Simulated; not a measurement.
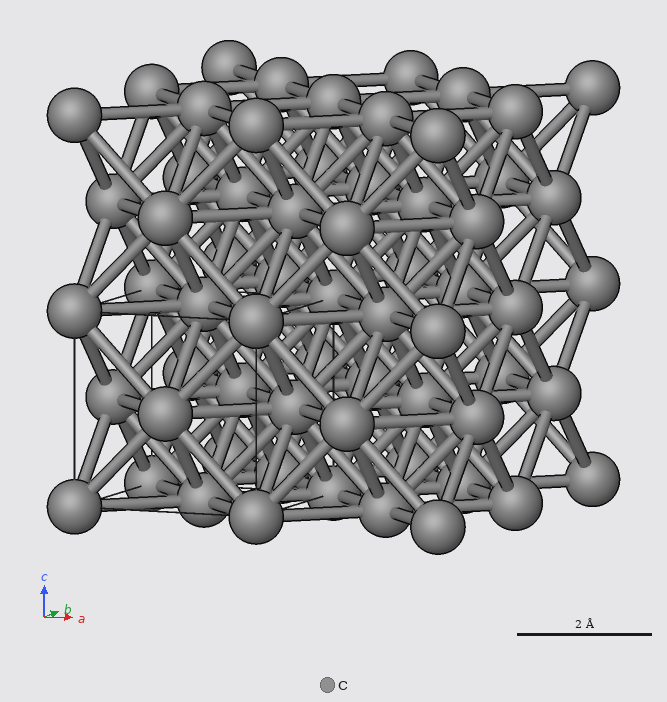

The structure as given in the input (ball-and-stick view of the cell 4 times as large as that of the calculation, set on its symmetry axes, repeated 2 × 2 × 2, seen slightly off an axis). An atom can appear more than once, as a periodic image.

## Run report: C, geometry relaxation (part 1 of 2)

The run: geometry relaxation of C (Fm-3m, 1 atom in the cell). Method and program: DFT, LDA, PAW with the program's default frozen-core files, scalar-relativistic, no spin polarisation.

The structure was built on a prototype by a generator; it need not be a known phase. It belongs to a series of runs on one base structure; here: cell relaxed at zero pressure.

The input:
```yaml
crystal:
  lattice:
    - [0.0, 1.4812480342, 1.4812480342]
    - [1.4812480342, 0.0, 1.4812480342]
    - [1.4812480342, 1.4812480342, 0.0]
  atoms:
    - { symbol: C, position: [0.0, 0.0, 0.0] }
kpoints:
  mp_grid: { grid: [23, 23, 23] }
scf:
  occupations: { method: fermi_dirac, width: 0.1 }
hamiltonian:
  xc: lda
  pseudopotentials: { kind: paw }
output:
  forces: true
  stress: true
  write_density: true
  write_potential: true
  elf: true
  volumetric_format: npy
relax:
  f_tol: 0.005
  max_steps: 40
  cell: {}
```

Machine: 1 thread of Arm Neoverse V2, 112 GiB of memory available, shared host.

Run as:
```bash
dft run input.yaml --threads 1 --pin off --max-ram 3584MiB --backend cpu --events-out ev --progress --plain --runs-dir out
```

The program's output:
```
Engine: dft, aarch64-unknown-linux-gnu
Pseudopotentials: kind: paw
Pseudopotential: C, paw, valence charge 4, recommended cutoff 420 eV (normal), C.paw
Functional definition: SPW92
  exchange = slater_x
  correlation = pw_c
Crystal: 1 atoms, lattice volume = 6.500 Å³
Basis set: ecut = 420 eV, 137 PW (Γ)
Bands: 6, of which v1, the nominal top of the filled ones, is band 2 counted from 1 (1 counted from 0)
Symmetry: 48 space group operations
Space group: Fm-3m (ITA 225), of the structure as read, at distance tolerance 1.9e-5 Å
k-points: 364 of 12167
Non-local potential: C, projectors of the file, l = 0: 2, l = 1: 2, l = 2: 1
PAW form: soft (Blöchl's): semilocal exchange-correlation on the pseudo side does not see the compensation charge
PAW frozen core: C, regenerated for the run's functional, and the local potential with it (the file was generated under x = pbe(κ = 0.804, μ = 0.2195149727645171), c = pbe(β = 0.06672455060314922))
PAW one-centre angular grid: C, 110 points (default); XC on 64 Gauss nodes
Initial density: superposition of atomic densities (neutral atoms: chi_scale 0, normalization atom), corrected by the library's trained network
Initial wavefunctions: pseudopotential atomic-orbital guess
Functional: x = slater, c = lda
SCF iter   1: F=—  HF=-238.361597 eV  |F-HF|=—  |Δ(HF+E_count)|=         —  Δρ=2.57e-3  dr2=7.35e-5  ethr=1.77e-3  ⟨swp⟩=4.8  Hψ=16865  notcnv=0
preconditioner: auto → none  [metal: Δε(μ)=0.038 eV  Ē_g=21.775 eV  σ=0.100 eV  W_gap=0.09  n_scr=0 (ndim 8)  ℏωp=29.1 eV  f_vac=0.000  D(μ)=0.33/eV (n_scr^D=0)]
SCF iter   2: F=—  HF=-238.361513 eV  |F-HF|=—  |Δ(HF+E_count)|=   8.38e-5  Δρ=1.43e-3  dr2=3.71e-5  ethr=1.84e-6  ⟨swp⟩=1.4  Hψ=5276  notcnv=0
SCF iter   3: F=—  HF=-238.361544 eV  |F-HF|=—  |Δ(HF+E_count)|=   3.07e-5  Δρ=3.44e-4  dr2=3.93e-6  ethr=9.26e-7  ⟨swp⟩=2.0  Hψ=2831  notcnv=0
SCF iter   4: F=—  HF=-238.361543 eV  |F-HF|=—  |Δ(HF+E_count)|=   1.29e-6  Δρ=1.45e-4  dr2=8.35e-7  ethr=9.82e-8  ⟨swp⟩=1.0  Hψ=2124  notcnv=0
iter 5 did not close the SCF: its close was put off for the readings that it lacked (scf_convergence_deferred on its scf_iter line)
SCF iter   5: F=-238.361542 eV  HF=-238.361542 eV  |F-HF|=1.94e-8  |Δ(HF+E_count)|=   3.60e-7  Δρ=2.95e-5  dr2=3.43e-8  ethr=2.09e-8  ⟨swp⟩=2.0  Hψ=2817  notcnv=0
SCF iter   6: F=-238.361542 eV  HF=-238.361542 eV  |F-HF|=2.63e-9  |Δ(HF+E_count)|=   1.29e-8  Δρ=1.07e-5  dr2=4.55e-9  ethr=8.57e-10  ⟨swp⟩=4.0  Hψ=7552  notcnv=0
SCF 1 converged in 6 iterations: F = -238.361542 eV  dr2 = 4.55e-9
  greatest PAW one-centre occupation: 0.743 electrons in one spin orbital (limit 2), on the C atom at site 0 (counted from 0), in its partial waves of l = 0
relax step   1: F+E_penalty+E_count = -238.36154233 eV  Δ(F+E_penalty+E_count) = +0.000e0 eV  max|allowed force component| = 0.000e0 eV/Å  Δτ_max = 0.0000 Å  P = +10.175 GPa  Ω = 6.500 Å³  (6 SCF iters, dr2 threshold 1.00e-7 eV, accepted)
Crystal: 1 atoms, lattice volume = 6.657 Å³
Initial density: handed on by an earlier stage of this run
Initial wavefunctions: those handed on with the density
iter 1 solved again at ethr=1.85e-6 eV; its pass at ethr=3.10e-3 eV (dr2=7.41e-5 eV) is discarded
SCF iter   1: F=—  HF=-238.368220 eV  |F-HF|=—  |Δ(HF+E_count)|=         —  Δρ=1.33e-3  dr2=7.27e-5  ethr=1.85e-6  ⟨swp⟩=1.0  Hψ=20539  notcnv=0
preconditioner: auto → none  [metal: Δε(μ)=0.079 eV  Ē_g=21.462 eV  σ=0.100 eV  W_gap=0.19  n_scr=0 (ndim 8)  ℏωp=28.8 eV  f_vac=0.000  D(μ)=0.34/eV (n_scr^D=0)]
SCF iter   2: F=—  HF=-238.368210 eV  |F-HF|=—  |Δ(HF+E_count)|=   9.46e-6  Δρ=4.98e-4  dr2=9.98e-6  ethr=1.82e-6  ⟨swp⟩=1.0  Hψ=2201  notcnv=0
SCF iter   3: F=-238.368212 eV  HF=-238.368212 eV  |F-HF|=1.01e-7  |Δ(HF+E_count)|=   1.84e-6  Δρ=3.80e-5  dr2=3.36e-8  ethr=2.50e-9  ⟨swp⟩=4.3  Hψ=8564  notcnv=0
SCF 2 converged in 3 iterations: F = -238.368212 eV  dr2 = 3.36e-8
  greatest PAW one-centre occupation: 0.744 electrons in one spin orbital (limit 2), on the C atom at site 0 (counted from 0), in its partial waves of l = 0
relax step   2: F+E_penalty+E_count = -238.36821200 eV  Δ(F+E_penalty+E_count) = -6.670e-3 eV  max|allowed force component| = 0.000e0 eV/Å  Δτ_max = 0.0000 Å  P = +5.069 GPa  Ω = 6.657 Å³  energy of the carried Pulay correction = -7.388e-4 eV  (3 SCF iters, dr2 threshold 1.00e-7 eV, accepted)
Crystal: 1 atoms, lattice volume = 6.820 Å³
iter 1 solved again at ethr=1.87e-6 eV; its pass at ethr=3.10e-3 eV (dr2=7.48e-5 eV) is discarded
SCF iter   1: F=—  HF=-238.370160 eV  |F-HF|=—  |Δ(HF+E_count)|=         —  Δρ=1.32e-3  dr2=7.34e-5  ethr=1.87e-6  ⟨swp⟩=1.0  Hψ=20534  notcnv=0
preconditioner: auto → none  [metal: Δε(μ)=0.067 eV  Ē_g=21.149 eV  σ=0.100 eV  W_gap=0.16  n_scr=0 (ndim 8)  ℏωp=28.4 eV  f_vac=0.000  D(μ)=0.36/eV (n_scr^D=0)]
SCF iter   2: F=—  HF=-238.370153 eV  |F-HF|=—  |Δ(HF+E_count)|=   7.25e-6  Δρ=4.97e-4  dr2=1.01e-5  ethr=1.83e-6  ⟨swp⟩=1.0  Hψ=2202  notcnv=0
SCF iter   3: F=-238.370156 eV  HF=-238.370156 eV  |F-HF|=1.12e-7  |Δ(HF+E_count)|=   2.64e-6  Δρ=4.07e-5  dr2=3.91e-8  ethr=2.50e-9  ⟨swp⟩=4.3  Hψ=8548  notcnv=0
SCF 3 converged in 3 iterations: F = -238.370156 eV  dr2 = 3.91e-8
  greatest PAW one-centre occupation: 0.746 electrons in one spin orbital (limit 2), on the C atom at site 0 (counted from 0), in its partial waves of l = 0
relax step   3: F+E_penalty+E_count = -238.37015580 eV  Δ(F+E_penalty+E_count) = -1.944e-3 eV  max|allowed force component| = 0.000e0 eV/Å  Δτ_max = 0.0000 Å  P = +0.309 GPa  Ω = 6.820 Å³  energy of the carried Pulay correction = -1.490e-3 eV  (3 SCF iters, dr2 threshold 1.00e-7 eV, accepted)
Crystal: 1 atoms, lattice volume = 6.831 Å³
iter 1 solved again at ethr=9.12e-9 eV; its pass at ethr=3.10e-3 eV (dr2=3.65e-7 eV) is discarded
SCF iter   1: F=—  HF=-238.370117 eV  |F-HF|=—  |Δ(HF+E_count)|=         —  Δρ=9.89e-5  dr2=3.61e-7  ethr=9.12e-9  ⟨swp⟩=1.2  Hψ=19167  notcnv=0
preconditioner: auto → none  [metal: Δε(μ)=0.072 eV  Ē_g=21.129 eV  σ=0.100 eV  W_gap=0.17  n_scr=0 (ndim 8)  ℏωp=28.4 eV  f_vac=0.000  D(μ)=0.36/eV (n_scr^D=0)]
SCF iter   2: F=-238.370117 eV  HF=-238.370117 eV  |F-HF|=8.94e-8  |Δ(HF+E_count)|=   2.25e-7  Δρ=4.34e-5  dr2=6.26e-8  ethr=2.50e-9  ⟨swp⟩=4.6  Hψ=8052  notcnv=0
SCF 4 converged in 2 iterations: F = -238.370117 eV  dr2 = 6.26e-8
relax step   4: F+E_penalty+E_count = -238.37011747 eV  Δ(F+E_penalty+E_count) = +3.833e-5 eV  max|allowed force component| = 0.000e0 eV/Å  Δτ_max = 0.0000 Å  P = +0.013 GPa  Ω = 6.831 Å³  energy of the carried Pulay correction = -1.539e-3 eV  (2 SCF iters, dr2 threshold 1.00e-7 eV, accepted)
Initial wavefunctions: pseudopotential atomic-orbital guess (no wavefunctions were taken with the density)
iter 1 solved again at ethr=7.14e-7 eV; its pass at ethr=3.10e-3 eV (dr2=2.86e-5 eV) is discarded
SCF iter   1: F=—  HF=-238.372119 eV  |F-HF|=—  |Δ(HF+E_count)|=         —  Δρ=3.08e-4  dr2=9.55e-7  ethr=7.14e-7  ⟨swp⟩=2.3  Hψ=22624  notcnv=0
preconditioner: auto → none  [metal: Δε(μ)=0.071 eV  Ē_g=21.127 eV  σ=0.100 eV  W_gap=0.17  n_scr=0 (ndim 8)  ℏωp=28.4 eV  f_vac=0.000  D(μ)=0.36/eV (n_scr^D=0)]
SCF iter   2: F=—  HF=-238.372119 eV  |F-HF|=—  |Δ(HF+E_count)|=   2.91e-7  Δρ=1.50e-4  dr2=2.00e-7  ethr=2.39e-8  ⟨swp⟩=1.0  Hψ=2195  notcnv=0
SCF iter   3: F=—  HF=-238.372119 eV  |F-HF|=—  |Δ(HF+E_count)|=   1.33e-7  Δρ=9.60e-6  dr2=8.31e-10  ethr=5.00e-9  ⟨swp⟩=1.4  Hψ=2513  notcnv=0
SCF iter   4: F=-238.372119 eV  HF=-238.372119 eV  |F-HF|=7.39e-13  |Δ(HF+E_count)|=  6.64e-10  Δρ=2.15e-7  dr2=5.20e-13  ethr=1.00e-12  ⟨swp⟩=3.3  Hψ=7377  notcnv=0
SCF 5 converged in 4 iterations: F = -238.372119 eV  dr2 = 5.20e-13
relax step   5: F+E_penalty+E_count = -238.37211940 eV  Δ(F+E_penalty+E_count) = -2.002e-3 eV  max|allowed force component| = 0.000e0 eV/Å  Δτ_max = 0.0000 Å  P = +0.474 GPa  Ω = 6.831 Å³  stress off target by 4.74e-1 GPa  SCF on the basis re-selected at this cell (its energy is not comparable with the rows above)  (4 SCF iters)
basis re-selected at this cell: Δ(F+E_penalty+E_count) = -2.002e-3 eV, ΔP = +0.461 GPa vs the last step (what re-selecting the basis moved, of the pressure what is left beyond the Pulay correction that the steps carried, after the strain that the cell walked since its last selection, with what the two solves' SCF thresholds leave and, on support functions, any second-order correction that the steps lacked; it is no measure of the basis error at this ecutwfc). This SCF's stress stands 4.74e-1 GPa from its target on what of the cell is left free (relax.cell.stress_tol is 5.00e-2 GPa) and its largest allowed force component is 0.00e0 eV/Å (relax.f_tol is 5.00e-3 eV/Å): not within both, so this SCF does not close the relaxation
Crystal: 1 atoms, lattice volume = 6.848 Å³
iter 1 solved again at ethr=1.90e-8 eV; its pass at ethr=3.10e-3 eV (dr2=7.59e-7 eV) is discarded
SCF iter   1: F=—  HF=-238.372060 eV  |F-HF|=—  |Δ(HF+E_count)|=         —  Δρ=1.32e-4  dr2=7.50e-7  ethr=1.90e-8  ⟨swp⟩=1.3  Hψ=19227  notcnv=0
preconditioner: auto → none  [metal: Δε(μ)=0.076 eV  Ē_g=21.095 eV  σ=0.100 eV  W_gap=0.18  n_scr=0 (ndim 8)  ℏωp=28.4 eV  f_vac=0.000  D(μ)=0.37/eV (n_scr^D=0)]
SCF iter   2: F=—  HF=-238.372059 eV  |F-HF|=—  |Δ(HF+E_count)|=   9.76e-8  Δρ=4.93e-5  dr2=1.02e-7  ethr=1.88e-8  ⟨swp⟩=1.1  Hψ=2224  notcnv=0
SCF iter   3: F=-238.372060 eV  HF=-238.372060 eV  |F-HF|=1.08e-9  |Δ(HF+E_count)|=   1.97e-8  Δρ=3.93e-6  dr2=3.76e-10  ethr=2.50e-9  ⟨swp⟩=5.6  Hψ=6704  notcnv=0
SCF 6 converged in 3 iterations: F = -238.372060 eV  dr2 = 3.76e-10
relax step   6: F+E_penalty+E_count = -238.37205952 eV  Δ(F+E_penalty+E_count) = +5.988e-5 eV  max|allowed force component| = 0.000e0 eV/Å  Δτ_max = 0.0000 Å  P = +0.014 GPa  Ω = 6.848 Å³  energy of the carried Pulay correction = -8.632e-5 eV  (3 SCF iters, dr2 threshold 1.00e-7 eV, accepted)
iter 1 solved again at ethr=6.16e-7 eV; its pass at ethr=3.10e-3 eV (dr2=2.46e-5 eV) is discarded
SCF iter   1: F=—  HF=-238.372157 eV  |F-HF|=—  |Δ(HF+E_count)|=         —  Δρ=1.67e-5  dr2=3.46e-9  ethr=6.16e-7  ⟨swp⟩=2.3  Hψ=22666  notcnv=0
eigensolver tolerance schedule: the retry pair's looser diagonalisation over-reported the residual by 7124.43 of it (diagonalisation noise at an unbounded share of the residual, at the tolerance the schedule requests for it); recorded, not acted on — ethr = c·dr2/N_el stays at c = 1.0e-1
SCF iter   2: F=—  HF=-238.372157 eV  |F-HF|=—  |Δ(HF+E_count)|=   3.97e-7  Δρ=8.04e-6  dr2=6.56e-10  ethr=8.65e-11  ⟨swp⟩=2.1  Hψ=2729  notcnv=0
SCF iter   3: F=-238.372157 eV  HF=-238.372157 eV  |F-HF|=6.00e-12  |Δ(HF+E_count)|=  3.71e-10  Δρ=7.14e-7  dr2=4.36e-12  ethr=1.00e-12  ⟨swp⟩=3.0  Hψ=7582  notcnv=0
SCF 7 converged in 3 iterations: F = -238.372157 eV  dr2 = 4.36e-12
relax step   7: F+E_penalty+E_count = -238.37215717 eV  Δ(F+E_penalty+E_count) = -9.765e-5 eV  max|allowed force component| = 0.000e0 eV/Å  Δτ_max = 0.0000 Å  P = +0.026 GPa  Ω = 6.848 Å³  stress off target by 2.62e-2 GPa  SCF on the basis re-selected at this cell (its energy is not comparable with the rows above)  (3 SCF iters)
```

Cost: the run behind this needed 6.7 s of wall time on one thread of Arm Neoverse V2. The machine was shared with other jobs. The program was a development build.
